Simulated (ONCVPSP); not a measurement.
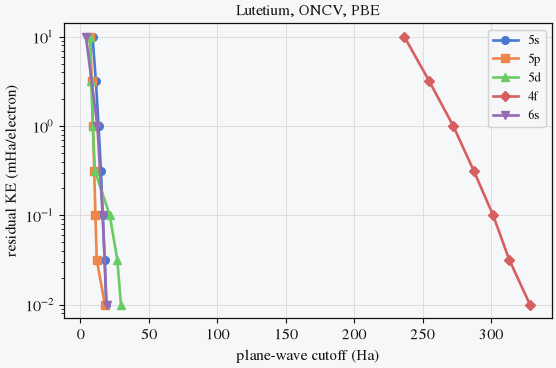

**Figure 1.** Residual kinetic energy of the pseudo-waves (the first of each channel, and further valence shells) beyond the plane-wave cutoff, as the generator prints it.

- Cutoffs for 1 mHa per electron: 4f: 273 Ha; 5s: 13 Ha; 6s: 12 Ha; 5p: 9.1 Ha; 5d: 9.0 Ha.
- Hardest wave at 1 mHa per electron: 4f, with rc = 0.70 bohr and qcut = 26.2 1/bohr. The optimisation minimises, but can't always remove, the kinetic energy above qcut²/2 = 343.2 Ha, and a larger rc would as a rule soften the wave at some cost in transferability.
- Cutoffs for the occupied states: 273 Ha for 1 mHa and 302 Ha for 0.1 mHa per electron. The first is set by 4f. The potential isn't sound: its ghost test gives GHOST(-) flagged for s at -1493.2 eV, s at -134.4 eV, p at -877.0 eV, d at -573.8 eV; GHOST(+) flagged for p at 176.3 eV.

Pseudopotential generation for Lu

Lutetium (Lu, Z = 71), core [Kr] 4d10, reference valence 4f14 5s2 5p6 5d1 6s2, valence charge 25. Computed at this level: ONCV potential, PBE, scalar-relativistic, made with ONCVPSP 4.0.1.

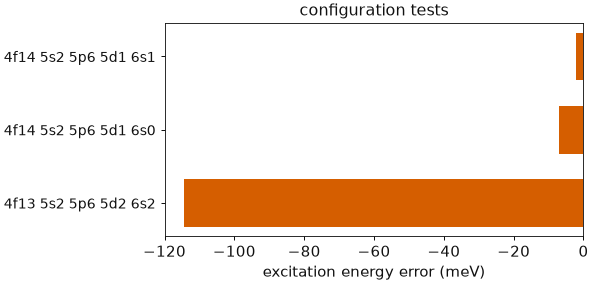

**Figure 2.** Errors, all-electron minus pseudo, of the energies of valence configurations relative to the unpolarised reference 4f14 5s2 5p6 5d1 6s2. Not all tests gave a result: 1 of 4 tests not solved.

- Worst configuration: 4f13 5s2 5p6 5d2 6s2 (neutral): the error is -114 meV on an all-electron energy of +10.93 eV relative to the reference, or 1 %.
- Errors in meV: 4f14 5s2 5p6 5d1 6s1: -2.1; 4f14 5s2 5p6 5d1 6s0: -7.0; 4f13 5s2 5p6 5d2 6s2: -114.

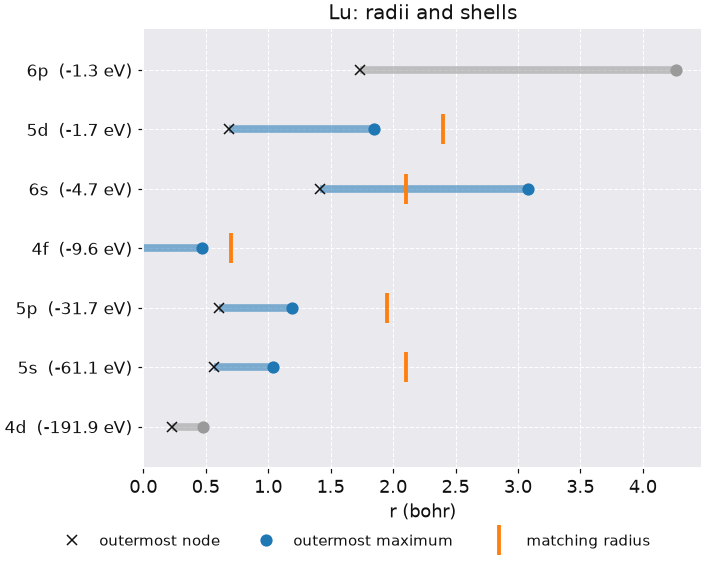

**Figure 3.** Outer shells of the all-electron reference atom: each bar runs from the outermost node (or the nucleus) to the outermost maximum of u(r); the tick is the radius chosen for the pseudo-wave. Shells without a tick have no pseudo-wave of their own. Levels, nodes and maxima are from ld1.x, scalar-relativistic.

- Radii against the shells: 5s: 2.10 bohr, outside the maximum; 5p: 1.95 bohr, outside the maximum; 4f: 0.70 bohr, outside the maximum; 6s: 2.10 bohr, between node and maximum; 5d: 2.40 bohr, outside the maximum.

These pictures come from the run below.

**Input file**
```
# ATOM AND REFERENCE CONFIGURATION
# atsym  z   nc   nv     iexc    psfile
  Lu 71.00    9    5        4      upf
#
#   n    l    f
    1    0    2.00
    2    0    2.00
    2    1    6.00
    3    0    2.00
    3    1    6.00
    3    2   10.00
    4    0    2.00
    4    1    6.00
    4    2   10.00
    4    3   14.00
    5    0    2.00
    5    1    6.00
    5    2    1.00
    6    0    2.00
#
# PSEUDOPOTENTIAL AND OPTIMIZATION
# lmax
    3
#
#   l,   rc,      ep,       ncon, nbas, qcut
    0    2.10    0.00    4    7    6.80
    1    1.95    0.00    4    9    5.60
    2    2.40    0.00    4    7    4.40
    3    0.70    0.00    4    8   26.20
#
# LOCAL POTENTIAL
# lloc, lpopt,  rc(5),   dvloc0
    3    5    0.70    0.00
#
# VANDERBILT-KLEINMAN-BYLANDER PROJECTORs
# l, nproj, debl
    0    2    3.10
    1    2    2.40
    2    2    1.90
    3    0    4.00
#
# MODEL CORE CHARGE
# icmod, fcfact, rcfact
    1    0.25    0.00
#
# LOG DERIVATIVE ANALYSIS
# epsh1, epsh2, depsh
   -4.00    5.00    0.02
#
# OUTPUT GRID
# rlmax, drl
    6.00    0.01
#
# TEST CONFIGURATIONS
# ncnf
    4
# nvcnf
#   n    l    f
    5
    4    3   14.00
    5    0    2.00
    5    1    6.00
    5    2    1.00
    6    0    1.00
#
    5
    4    3   14.00
    5    0    2.00
    5    1    6.00
    5    2    1.00
    6    0    0.00
#
    5
    4    3   14.00
    5    0    2.00
    5    1    6.00
    5    2    0.00
    6    0    0.00
#
    5
    4    3   13.00
    5    0    2.00
    5    1    6.00
    5    2    2.00
    6    0    2.00
#
```

Launched with:
```bash
oncvpsp.x < Lu.dat > Lu.out
```

**Log (extracts)**
```
ONCVPSP  (Optimized Norm-Conservinng Vanderbilt PSeudopotential)
scalar-relativistic version 4.0.1

#   n    l    f        energy (Ha)
    1    0    2.00    -2.3242682E+03
    2    0    2.00    -3.9564222E+02
    2    1    6.00    -3.4802735E+02
    3    0    2.00    -8.9661796E+01
    3    1    6.00    -7.5375776E+01
    3    2   10.00    -5.8237787E+01
    4    0    2.00    -1.7849423E+01
    4    1    6.00    -1.3162819E+01
    4    2   10.00    -7.0527453E+00
    4    3   14.00    -3.5366993E-01
    5    0    2.00    -2.2438844E+00
    5    1    6.00    -1.1635432E+00
    5    2    1.00    -6.4294425E-02
    6    0    2.00    -1.7122821E-01

Reference configufation results
  iterations    40
  all-electron total energy (Ha)   -1.45633443D+04

Begin loop to  construct optimized pseudo wave functions
and semi-local pseudopoentials for all angular momenta

Calculating optimized projector #   1

 for l=   0

    Fraction of norm inside rc  0.977065
    Optimizing pswf for qcut=   6.81 a_B^-1,  ecut=  23.19 Ha
    Residual kinetic energy error=  1.11D-07 Ha

    Energy error per electron        Cutoff
         Ha          eV             Ha
         0.01000     0.27211        8.83
         0.00100     0.02721       13.23
         0.00010     0.00272       16.32
         0.00001     0.00027       18.76

Calculating optimized projector #   2

 for l=   0

    Fraction of norm inside rc  0.084952
    Optimizing pswf for qcut=   6.81 a_B^-1,  ecut=  23.19 Ha
    Residual kinetic energy error=  2.10D-07 Ha

    Energy error per electron        Cutoff
         Ha          eV             Ha
         0.01000     0.27211        3.99
         0.00100     0.02721       12.37
         0.00010     0.00272       16.20
         0.00001     0.00027       19.13

   Wellstate for l =  1  n =  7
     eigenvalue =   1.2365
     asymptotic potential =   1.7365
     half-point radius =  4.3173

Calculating optimized projector #   1

 for l=   1

    Fraction of norm inside rc  0.869878
    Optimizing pswf for qcut=   5.60 a_B^-1,  ecut=  15.68 Ha
    Residual kinetic energy error=  1.16D-05 Ha

    Energy error per electron        Cutoff
         Ha          eV             Ha
         0.01000     0.27211        7.12
         0.00100     0.02721        9.14
         0.00010     0.00272       10.94
         0.00001     0.00027       17.83

Calculating optimized projector #   2

 for l=   1

    Fraction of norm inside rc  0.094598
    Optimizing pswf for qcut=   5.60 a_B^-1,  ecut=  15.68 Ha
    Residual kinetic energy error=  7.77D-05 Ha

    Energy error per electron        Cutoff
         Ha          eV             Ha
         0.01000     0.27211        6.62
         0.00100     0.02721        8.85
         0.00010     0.00272       14.83
         0.00001     0.00027       57.97

   Wellstate for l =  2  n =  7
     eigenvalue =   1.8357
     asymptotic potential =   2.3357
     half-point radius =  4.3689

Calculating optimized projector #   1

 for l=   2

    Fraction of norm inside rc  0.451301
    Optimizing pswf for qcut=   4.40 a_B^-1,  ecut=   9.70 Ha
    Residual kinetic energy error=  4.85D-04 Ha

    Energy error per electron        Cutoff
         Ha          eV             Ha
         0.01000     0.27211        6.67
         0.00100     0.02721        9.04
         0.00010     0.00272       21.40
         0.00001     0.00027       29.61

Calculating optimized projector #   2

 for l=   2

    Fraction of norm inside rc  0.175488
    Optimizing pswf for qcut=   4.40 a_B^-1,  ecut=   9.70 Ha
    Residual kinetic energy error=  4.94D-03 Ha

    Energy error per electron        Cutoff
         Ha          eV             Ha
         0.01000     0.27211        8.80
         0.00100     0.02721       11.99
         0.00010     0.00272       29.58
         0.00001     0.00027       37.36

Calculating optimized projector #   1

 for l=   3

    Fraction of norm inside rc  0.588550
    Optimizing pswf for qcut=  26.20 a_B^-1,  ecut= 343.26 Ha
    Residual kinetic energy error=  5.51D-06 Ha

    Energy error per electron        Cutoff
         Ha          eV             Ha
         0.01000     0.27211      236.81
         0.00100     0.02721      272.53
         0.00010     0.00272      301.66
         0.00001     0.00027      328.55

Construct Vanderbilt / Kleinmman-Bylander projectors

B matrix Hermiticity error, ll=   0
   1   2    2.0843E-04

  Orthonormal projector coefficients  4.7107E+01  2.1374E+00

B matrix Hermiticity error, ll=   1
   1   2   -2.6829E-04

  Orthonormal projector coefficients  2.9436E+01  1.0085E+00

B matrix Hermiticity error, ll=   2
   1   2   -1.0935E-04

  Orthonormal projector coefficients  7.9015E+00 -4.8078E+00

Model core correction analysis
  based on d2Exc/dn_idn_j

d2excae - all-electron derivatives

   -2.128696D-02   -1.184363D-02   -8.601874D-03   -2.138429D-03
   -7.805418D-04
   -1.183894D-02   -2.695151D-02   -2.344536D-02   -6.714208D-03
   -1.266023D-03
   -8.598769D-03   -2.347359D-02   -2.402492D-02   -9.505305D-03
   -1.554856D-03
   -2.204462D-03   -6.947212D-03   -1.007175D-02   -7.292828D-03
   -1.855360D-03
   -8.765811D-04   -1.546719D-03   -2.340101D-03   -2.704901D-03
   -1.174604D-03

d2excps - pseudofunction derivatives with no core correction

   -4.070020D-02   -1.921338D-02   -1.160137D-02   -2.121271D-03
   -1.292740D-03
   -1.920886D-02   -2.458042D-02   -2.223330D-02   -6.505265D-03
   -1.209431D-03
   -1.159830D-02   -2.226147D-02   -2.367939D-02   -9.627437D-03
   -1.549208D-03
   -2.187356D-03   -6.738269D-03   -1.019405D-02   -7.600742D-03
   -1.858671D-03
   -1.388888D-03   -1.490166D-03   -2.334716D-03   -2.708664D-03
   -1.170630D-03

rms 2nd derivative error    4.529551E-03

Polynomial model core charge

d2excps - pseudofunction derivatives with core correction

   -2.780930D-02   -1.466815D-02   -9.752004D-03   -2.039348D-03
   -9.421830D-04
   -1.466355D-02   -2.190518D-02   -2.062613D-02   -6.389803D-03
   -1.026295D-03
   -9.748915D-03   -2.065426D-02   -2.266968D-02   -9.538985D-03
   -1.446162D-03
   -2.105405D-03   -6.622696D-03   -1.010534D-02   -7.583120D-03
   -1.850277D-03
   -1.038278D-03   -1.306891D-03   -2.231335D-03   -2.699906D-03
   -1.154939D-03

rms 2nd derivative error    2.047922E-03

Pseudoatom total energy -277.577083

Diagnostic tests using Vanderbilt-Kleinman-Bylander pseudopotentials
  1 or more projectors used as specified by nproj input data

   l    rcore       rmatch      e in        delta e   norm test  slope test

   0   2.1098667   2.1739268  -2.2438844   0.0000030   1.0002280   1.0002143
   0   2.1098667   2.1739268  -0.1712282   0.0000013   1.0000209   1.0000158

   1   1.9520065   2.0112737  -1.1635432  -0.0000014   1.0001099   1.0001162
   1   1.9520065   2.0112737   1.2364568   0.0000280   1.0002598   1.0002598

   2   2.4066370   2.4797077  -0.0642944   0.0000001   1.0000276   1.0000194
   2   2.4066370   2.4797077   1.8357056   0.0000215   1.0001377   1.0001377

   3   0.7018213   0.7231301  -0.3536699   0.0002825   1.0000443   0.9998219

 Testing for bound ghosts
   n   l    E NL Schr. Eq   E Basis Diag.   E Cutoff

       0                      -54.875827     42.94  WARNING - GHOST(-)
       0                       -4.938173     42.94  WARNING - GHOST(-)
   1   0       -2.243881       -2.241234     42.94
   2   0       -0.171227       -0.147518     42.94

       1                      -32.228530    103.99  WARNING - GHOST(-)
   2   1       -1.163545       -1.163251    103.99

       2                      -21.085482     44.44  WARNING - GHOST(-)
   3   2       -0.064294       -0.058102     44.44

 Testing for highly-localized positive-energy ghosts
       l    <radius>/rc     E Basis Diag.   E Cutoff

       1        0.933898        6.478803    103.99  WARNING - GHOST(+)

Test configuration 0

   n   l     f        eae           eps        diff
   1   0  2.0000-2324.26820613
   2   0  2.0000 -395.64221708
   2   1  6.0000 -348.02734846
   3   0  2.0000  -89.66179606
   3   1  6.0000  -75.37577554
   3   2 10.0000  -58.23778677
   4   0  2.0000  -17.84942303
   4   1  6.0000  -13.16281919
   4   2 10.0000   -7.05274527
   4   3 14.0000   -0.35366993   -0.35338746    2.82D-04
   5   0  2.0000   -2.24388440   -2.24388142    2.97D-06
   5   1  6.0000   -1.16354316   -1.16354460   -1.44D-06
   5   2  1.0000   -0.06429442   -0.06429436    6.35D-08
   6   0  2.0000   -0.17122821   -0.17122696    1.25D-06

    Total energies and differences
      AE_ref= -1.45633443D+04  AE_tst= -1.45633443D+04  dif=  0.00D+00
      PS_ref= -2.77577083D+02  PS_tst= -2.77577083D+02  dif=  5.68D-13
      PSP excitation error= -5.68D-13

Test configuration 1

   n   l     f        eae           eps        diff
   1   0  2.0000-2324.51635311
   2   0  2.0000 -395.88900639
   2   1  6.0000 -348.27421229
   3   0  2.0000  -89.90819034
   3   1  6.0000  -75.62217856
   3   2 10.0000  -58.48417305
   4   0  2.0000  -18.09594391
   4   1  6.0000  -13.40936529
   4   2 10.0000   -7.29926503
   4   3 14.0000   -0.60010037   -0.60091973   -8.19D-04
   5   0  2.0000   -2.49061525   -2.49091374   -2.98D-04
   5   1  6.0000   -1.41031480   -1.41031746   -2.66D-06
   5   2  1.0000   -0.28920603   -0.28915382    5.22D-05
   6   0  1.0000   -0.37522948   -0.37524371   -1.42D-05

    Total energies and differences
      AE_ref= -1.45633443D+04  AE_tst= -1.45630736D+04  dif=  2.71D-01
      PS_ref= -2.77577083D+02  PS_tst= -2.77306297D+02  dif=  2.71D-01
      PSP excitation error= -7.61D-05

Test configuration 2

   n   l     f        eae           eps        diff
   1   0  2.0000-2324.81237825
   2   0  2.0000 -396.18303970
   2   1  6.0000 -348.56837581
   3   0  2.0000  -90.20111884
   3   1  6.0000  -75.91512588
   3   2 10.0000  -58.77716856
   4   0  2.0000  -18.38923957
   4   1  6.0000  -13.70277486
   4   2 10.0000   -7.59274822
   4   3 14.0000   -0.89339711   -0.89550970   -2.11D-03
   5   0  2.0000   -2.78461510   -2.78511695   -5.02D-04
   5   1  6.0000   -1.70270275   -1.70266493    3.78D-05
   5   2  1.0000   -0.55354634   -0.55341101    1.35D-04

    Total energies and differences
      AE_ref= -1.45633443D+04  AE_tst= -1.45625856D+04  dif=  7.59D-01
      PS_ref= -2.77577083D+02  PS_tst= -2.76818123D+02  dif=  7.59D-01
      PSP excitation error= -2.56D-04

Test configuration 3

psatom: WARNING lschvkbb convergence error n,l,iter=   3   2   3
ea(ii),et,emin,emax -6.429436E-02 -7.072380E-02 -7.072380E-02 -7.072380E-02
run_config: WARNING for fully non-local PS atom, stg. 1
 WARNING no output for configuration 4

Test configuration 4

   n   l     f        eae           eps        diff
   1   0  2.0000-2324.54457584
   2   0  2.0000 -395.93985779
   2   1  6.0000 -348.32189495
   3   0  2.0000  -89.99349107
   3   1  6.0000  -75.70689899
   3   2 10.0000  -58.56559422
   4   0  2.0000  -18.16496856
   4   1  6.0000  -13.47138745
   4   2 10.0000   -7.35113846
   4   3 13.0000   -0.61671373   -0.62841204   -1.17D-02
   5   0  2.0000   -2.39510397   -2.41303698   -1.79D-02
   5   1  6.0000   -1.28124914   -1.28548752   -4.24D-03
   5   2  2.0000   -0.10298432   -0.10036742    2.62D-03
   6   0  2.0000   -0.18407005   -0.18570162   -1.63D-03

    Total energies and differences
      AE_ref= -1.45633443D+04  AE_tst= -1.45629428D+04  dif=  4.02D-01
      PS_ref= -2.77577083D+02  PS_tst= -2.77171377D+02  dif=  4.06D-01
      PSP excitation error= -4.20D-03
```

**Summary**

- outcome: generated, with a ghost state
- cutoffs needed: 273 Ha and 302 Ha (the cutoffs at which the residual kinetic energy of the hardest occupied pseudo-wave falls to 1 and 0.1 mHa per electron)
- ghost test: GHOST(-) flagged for s at -1493.2 eV, s at -134.4 eV, p at -877.0 eV, d at -573.8 eV; GHOST(+) flagged for p at 176.3 eV
- configuration tests: 1 of 4 tests not solved
- rms error of d²Exc/dni dnj: 4.53 mHa without and 2.05 mHa with the model core
- largest excitation error among the tests solved: -114 meV (all-electron minus pseudo) for 4f13 5s2 5p6 5d2 6s2
- range over which the phases arctan(r R′/R) at the test radius agree within 0.05 rad (a looser test near the poles than one of phase shifts): s: over the whole range computed; p: over the whole range computed; d: over the whole range computed; f: over the whole range computed
- hardware: 1 CPU thread, shared host
- wall time: 7.3 s

**Remarks**

The potential has a bound ghost state, so it can't be used as it stands. Warnings of the program, in the generation or the tests: psatom: WARNING lschvkbb convergence error n,l,iter= 3 2 3.
